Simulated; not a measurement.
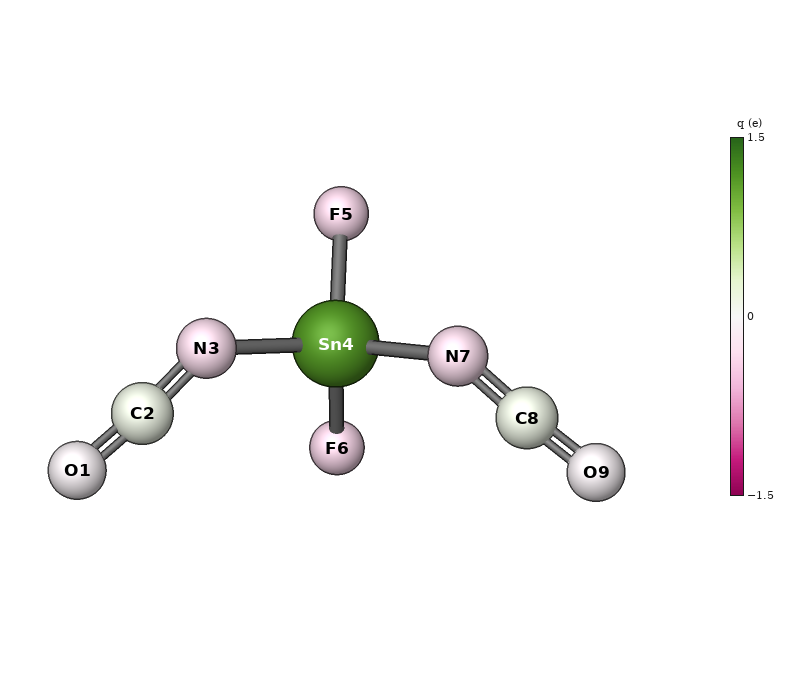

Atoms are coloured by their Mulliken charges. Computed geometry: PBE-D4/def2-SVP optimisation. No frequency run is at hand to confirm it as a minimum. Level of theory: RKS PBE-D4/def2-SVP, core potentials on Sn.

Question: Which atom carries the highest charge (most positive or least negative)?

Answer: Sn4 (1.15 e).

Question: And the lowest?

Answer: F6 (−0.34 e).

List the Mulliken charges.

```json
{"atom": "O1", "value (e)": "−0.07"}
{"atom": "C2", "value (e)": "0.13"}
{"atom": "N3", "value (e)": "−0.29"}
{"atom": "Sn4", "value (e)": "1.15"}
{"atom": "F5", "value (e)": "−0.33"}
{"atom": "F6", "value (e)": "−0.34"}
{"atom": "N7", "value (e)": "−0.30"}
{"atom": "C8", "value (e)": "0.13"}
{"atom": "O9", "value (e)": "−0.07"}
```

Mulliken values depend strongly on the basis set and can even reverse the polarity of a bond.

Time and hardware: a run of the calculation behind this (9 atoms in its input) needed 23 s on 8 threads of Arm Neoverse V2. Command: `dft run in.yaml --threads 8 --pin off --events-out ev --progress --plain --max-ram 18278MiB`. The host was shared, and the program was a development build.
